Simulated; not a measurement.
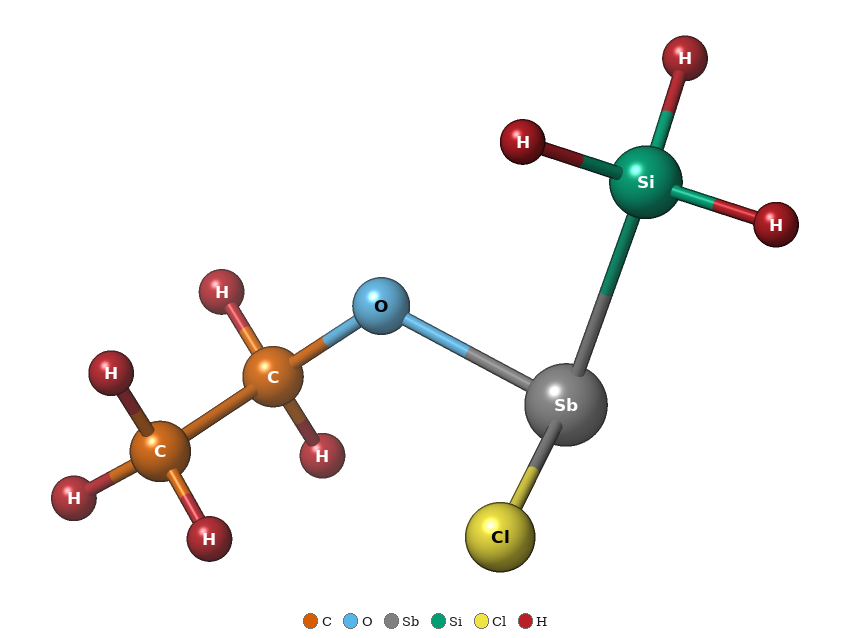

The structure as it stands in the input.

The calculation was set up as follows.

```yaml
crystal:
  periodic: [false, false, false]
  atoms:
    - {symbol: C, position_ang: [-0.455898, -0.908395, 2.133156]}
    - {symbol: C, position_ang: [0.835935, -0.556712, 1.431586]}
    - {symbol: O, position_ang: [0.624008, -0.275744, 0.057857]}
    - {symbol: Sb, position_ang: [0.414939, 1.574728, -0.540011]}
    - {symbol: Si, position_ang: [0.048930, 0.714003, -2.956365]}
    - {symbol: Cl, position_ang: [-1.928118, 1.850287, -0.230913]}
    - {symbol: H, position_ang: [-0.259547, -1.190607, 3.170994]}
    - {symbol: H, position_ang: [-0.942242, -1.747083, 1.631510]}
    - {symbol: H, position_ang: [-1.148468, -0.064049, 2.129712]}
    - {symbol: H, position_ang: [1.324652, 0.288934, 1.938307]}
    - {symbol: H, position_ang: [1.534409, -1.399323, 1.474388]}
    - {symbol: H, position_ang: [1.344316, 0.264468, -3.532825]}
    - {symbol: H, position_ang: [-0.489418, 1.830408, -3.776611]}
    - {symbol: H, position_ang: [-0.916398, -0.409915, -2.901984]}
basis:
  gaussian: {orbitals: def2-SVP}
hamiltonian: {xc: {name: PBE}}
md: {timestep: 0.5 fs, n_steps: 20, ensemble: nvt_nose_hoover, temperature: 300, initial_velocities: maxwell_boltzmann, seed: 10}
```

It was started with:

```sh
dft run in.yaml --threads 2 --pin off --events-out ev --progress --plain --max-ram 31744MiB --backend cpu
```

What the program printed (its end):

```
mean field -31166.08953812 eV, -1145.3326653918 hartree, gradient 2.8e-5 eV, S^2 0.000000; 1 other end points of the search recorded, 0 dependent functions left out
the calculation of the forces begins
reference -31166.08957908 eV, -1145.3326668970 hartree; 41, 41 occupied and 103, 103 virtual orbitals, 1630 factors
md step    20: t =    10.00 fs  T =   271.1 K  F+E_penalty+E_count = -31166.08953812 eV  E_kin = 0.420484 eV  conserved = -31165.66948220 eV  (31 SCF iters)
Total energy: -31166.08957908 eV, -1145.3326668970 hartree
Atom 0 at    -0.461438    -0.904221     2.145423 Å, force    -0.654281     0.441210     0.348477 eV/Å
Atom 1 at     0.804486    -0.557709     1.421687 Å, force     0.141080    -0.562234    -0.576028 eV/Å
Atom 2 at     0.595918    -0.372277    -0.003061 Å, force     0.169627     0.845819     0.764029 eV/Å
Atom 3 at     0.433907     1.603909    -0.529180 Å, force     0.119919    -0.527746    -0.286143 eV/Å
Atom 4 at     0.036264     0.678120    -2.969457 Å, force     0.540305     0.480807    -0.181776 eV/Å
Atom 5 at    -1.952985     1.823255    -0.230245 Å, force    -0.210333     0.135408    -0.019358 eV/Å
Atom 6 at    -0.288519    -1.184575     3.221857 Å, force    -0.027255    -0.095954    -0.593517 eV/Å
Atom 7 at    -0.961743    -1.694251     1.562334 Å, force    -0.214212    -0.330212     0.253210 eV/Å
Atom 8 at    -1.142075    -0.026774     2.143601 Å, force    -0.105041    -0.047201     0.047299 eV/Å
Atom 9 at     1.318678     0.267103     1.939763 Å, force     0.258862     0.582848    -0.099121 eV/Å
Atom 10 at     1.476567    -1.414475     1.490532 Å, force     0.602209    -0.535932     0.051150 eV/Å
Atom 11 at     1.293173     0.223809    -3.702897 Å, force    -0.177609     0.034897     0.278709 eV/Å
Atom 12 at    -0.550090     1.780764    -3.820060 Å, force    -0.126754    -0.131694     0.090017 eV/Å
Atom 13 at    -0.875920    -0.458862    -2.730027 Å, force    -0.316516    -0.290015    -0.076949 eV/Å
Dipole moment:     0.462119     0.138840     0.094603 e Å
```

The calculation finished and met its thresholds.

Timing: the calculation behind this (14 atoms in its input) took 61 s (wall time) on 2 threads of AMD EPYC 7R13. The host was shared with other jobs. The program was a development build.
